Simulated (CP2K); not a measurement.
# Al2H2OF2 (SMILES [F][Al]([F])[O][AlH2]): GFN1-xTB

What is the energy change on altering one bond length of Al2H2OF2 at GFN1-xTB? 

The results are computed with CP2K 2026.2.

4 further runs of the same task are left out: 1 that didn't finish, 3 set aside as unsound or not needed.

## (1) The molecule

Al2H2OF2: 7 atoms, total charge 0, spin state singlet. SMILES: `[F][Al]([F])[O][AlH2]`. The shape comes from GFN2-xTB, which is rough for such elements, and wasn't checked as a minimum.

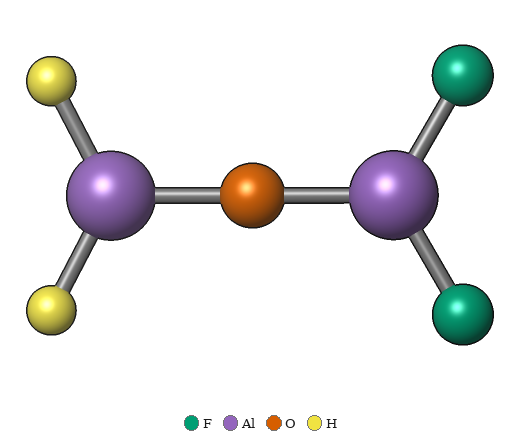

Viewed from a chosen angle; fluorine teal, aluminium purple, oxygen orange, hydrogen yellow.

## (2) Energy and gradient at GFN1-xTB

Contents of gas.inp:

```
&global
  project_name gas
  run_type ENERGY_FORCE
  print_level MEDIUM
&end global

&force_eval
  method QS
  &dft
    charge 0
    multiplicity 1
    # Quickstep
    &qs
      method XTB
      eps_default 1.0E-10
      &xtb
        gfn_type 1
        check_atomic_charges F
      &end xtb
    &end qs
    &poisson
      periodic NONE
      poisson_solver ANALYTIC
    &end poisson
    &scf
      scf_guess ATOMIC
      eps_scf 1.0E-07
      max_scf 150
      &diagonalization
        algorithm STANDARD
      &end diagonalization
      &mixing
        method BROYDEN_MIXING
        alpha 0.2
        nbuffer 8
      &end mixing
    &end scf
    &print
      &moments
        periodic F
        reference COM
        max_moment 1
      &end moments
      &mo ON
        energies T
        occupation_numbers T
        ndigits 6
        &each
          qs_scf 0
        &end each
        add_last NUMERIC
      &end mo
      &hirshfeld OFF
      &end hirshfeld
    &end print
  &end dft
  # structure
  &subsys
    &cell
      abc [angstrom] 18.6 21.3 19.5
      periodic NONE
    &end cell
    &coord
      F      1.305350    -1.816990     1.756280
      Al     0.604190    -1.497100     0.311130
      F      0.501420    -2.673830    -0.823240
      O     -0.010980     0.028170    -0.004620
      Al    -0.627000     1.557110    -0.323470
      H     -0.528020     2.605530     0.787340
      H     -1.244950     1.797110    -1.703430
    &end coord
    &topology
      &center_coordinates
      &end center_coordinates
    &end topology
  &end subsys
  &print
    &forces ON
    &end forces
  &end print
&end force_eval
```

Command:

```console
$ OMP_NUM_THREADS=1 cp2k.psmp -i gas.inp -o gas.out
```

Log:

```text
CP2K| version string:                                       CP2K version 2026.2
[...]
 GLOBAL| Method name                                                        CP2K
[...]
 GLOBAL| Run type                                                   ENERGY_FORCE
[...]
                             - Atoms:                                          7
[...]
                             - Spherical basis functions:                     34
[...]
 Number of electrons:                                                         28
[...]
     1 NoMix/Diag. 0.20E+00    0.0     2.18945672       -18.4355503767 -1.84E+01
[...]
    89 Broy./Diag. 0.20E+00    0.0     0.00000006       -18.8653994598 -3.38E-07
  *** SCF run converged in    89 steps ***
[...]
 TB_DIPOLE| Moment [Debye]         -1.12161527       2.80238410      -0.58365738
 TB_DIPOLE| Derivative [a.u.]       0.00000000       0.00000000       0.00000000
[...]
 ENERGY| Total FORCE_EVAL ( QS ) energy [hartree]            -18.865399452045324
 FORCES| Atomic forces [hartree/bohr]
 FORCES|   Atom     x               y               z               |f|
 FORCES|      1 -1.32688494E-03 -1.97143106E-03 -4.77359969E-03   5.33239328E-03
 FORCES|      2  6.04290507E-04 -1.70701190E-03  4.05725113E-04   1.85571267E-03
 FORCES|      3  1.68719642E-03  1.18526364E-03  4.88190930E-03   5.29948300E-03
 FORCES|      4  4.20714794E-03 -1.03365903E-02  2.16120207E-03   1.13673211E-02
 FORCES|      5 -7.01232194E-03  1.73661759E-02 -3.67708374E-03   1.90860595E-02
 FORCES|      6  6.20840728E-04 -2.59147376E-03 -5.12976449E-04   2.71372885E-03
 FORCES|      7  1.21973128E-03 -1.94493246E-03  1.51482340E-03   2.75049024E-03
 FORCES| Sum    -8.76035355E-17 -6.50521303E-18  3.18755439E-17
 FORCES| Total atomic force                                       9.34491708E-17
[...]
```

Run time: 0.44 s. Hardware: 1 thread of Arm Neoverse V1, shared host.

## (3) The distorted shape at the same level

Contents of run.inp:

```
&GLOBAL
  PROJECT run
  RUN_TYPE ENERGY_FORCE
  PRINT_LEVEL MEDIUM
&END GLOBAL
&FORCE_EVAL
  METHOD QUICKSTEP
  &DFT
    &QS
      METHOD XTB
      EPS_DEFAULT 1.0E-10
      &XTB
        GFN_TYPE 1
        CHECK_ATOMIC_CHARGES F
      &END XTB
    &END QS
    &POISSON
      PERIODIC NONE
      POISSON_SOLVER ANALYTIC
    &END POISSON
    &SCF
      SCF_GUESS ATOMIC
      EPS_SCF 1.0E-07
      MAX_SCF 150
      &DIAGONALIZATION
        ALGORITHM STANDARD
      &END DIAGONALIZATION
      &MIXING
        METHOD BROYDEN_MIXING
        ALPHA 0.2
        NBUFFER 8
      &END MIXING
    &END SCF
    &PRINT
      &MOMENTS
        PERIODIC F
        REFERENCE COM
        MAX_MOMENT 1
      &END MOMENTS
      &MO ON
        ENERGIES T
        OCCUPATION_NUMBERS T
        NDIGITS 6
        &EACH
          QS_SCF 0
        &END EACH
        ADD_LAST NUMERIC
      &END MO
      &HIRSHFELD OFF
      &END HIRSHFELD
    &END PRINT
  &END DFT
  &SUBSYS
    &CELL
      ABC 18.6 21.3 19.6
      PERIODIC NONE
    &END CELL
    &COORD
      F      1.367135    -1.840986     1.894254
      Al     0.665975    -1.521096     0.449104
      F      0.563205    -2.697826    -0.685266
      O      0.050805     0.004174     0.133354
      Al    -0.565215     1.533114    -0.185496
      H     -0.466235     2.581534     0.925314
      H     -1.244950     1.797110    -1.703430
    &END COORD
    &TOPOLOGY
      &CENTER_COORDINATES
      &END CENTER_COORDINATES
    &END TOPOLOGY
  &END SUBSYS
  &PRINT
    &FORCES ON
    &END FORCES
  &END PRINT
&END FORCE_EVAL
```

Command:

```console
$ OMP_NUM_THREADS=1 cp2k.psmp -i run.inp -o run.out
```

Log:

```text
CP2K| version string:                                       CP2K version 2026.2
[...]
 GLOBAL| Method name                                                        CP2K
[...]
 GLOBAL| Run type                                                   ENERGY_FORCE
[...]
                             - Atoms:                                          7
[...]
                             - Spherical basis functions:                     34
[...]
 Number of electrons:                                                         28
[...]
     1 NoMix/Diag. 0.20E+00    0.0     2.19742473       -18.4318789848 -1.84E+01
[...]
    66 Broy./Diag. 0.20E+00    0.0     0.00000007       -18.8611327391  2.78E-07
  *** SCF run converged in    66 steps ***
[...]
 TB_DIPOLE| Moment [Debye]         -1.03440001       2.82242879      -0.34461912
 TB_DIPOLE| Derivative [a.u.]       0.00000000       0.00000000       0.00000000
[...]
 ENERGY| Total FORCE_EVAL ( QS ) energy [hartree]            -18.861132810810339
 FORCES| Atomic forces [hartree/bohr]
 FORCES|   Atom     x               y               z               |f|
 FORCES|      1 -1.41887238E-03 -1.81646218E-03 -4.87315575E-03   5.39076810E-03
 FORCES|      2  6.86599882E-04 -2.15852253E-03  2.45164100E-04   2.27832051E-03
 FORCES|      3  1.69997339E-03  1.26604410E-03  4.97720504E-03   5.40974558E-03
 FORCES|      4  3.58268368E-03 -8.89948948E-03  1.74033888E-03   9.75014434E-03
 FORCES|      5 -1.47462591E-02  1.89181262E-02 -2.21338670E-02   3.26382555E-02
 FORCES|      6  4.17475513E-05 -2.57194217E-03 -1.97530838E-03   3.24321948E-03
 FORCES|      7  1.01541269E-02 -4.73775392E-03  2.20196231E-02   2.47066065E-02
 FORCES| Sum     3.46944695E-17  1.24032729E-16 -2.42861287E-17
 FORCES| Total atomic force                                       1.31063496E-16
[...]
```

Wall time 0.42 s (1 thread of Arm Neoverse V1, shared host).

## (4) Results

Level: GFN1-xTB.

| quantity | value |
| --- | --- |
| first shape: total energy | -18.86540 Eh |
| first shape: dipole moment (from atomic charges alone) | 3.07 D |
| first shape: HOMO energy | -12.34 eV |
| first shape: dispersion energy | -4.03 kJ/mol |
| first shape: largest force on an atom | 0.981 eV/Å |
| distorted shape: total energy | -18.86113 Eh |
| distorted shape: dipole moment (from atomic charges alone) | 3.03 D |
| distorted shape: HOMO energy | -12.34 eV |
| distorted shape: dispersion energy | -4.02 kJ/mol |
| distorted shape: largest force on an atom | 1.678 eV/Å |
| energy change with the Al5–H7 bond stretched from 1.531 to 1.684 Å | 0.116 eV |

In words: With the Al5–H7 bond stretched from 1.531 to 1.684 Å the energy rises by 0.12 eV (2.7 kcal/mol). The first shape isn't relaxed at this level, so the change isn't measured from a minimum. The largest force (first shape) is 0.98 eV/Å: the shape isn't a stationary point for this species at this level. The dipole (first shape) comes from point charges on the atoms alone, without atomic dipoles, so it is partial. The dipole (distorted shape) comes from point charges on the atoms alone, without atomic dipoles, so it is partial.
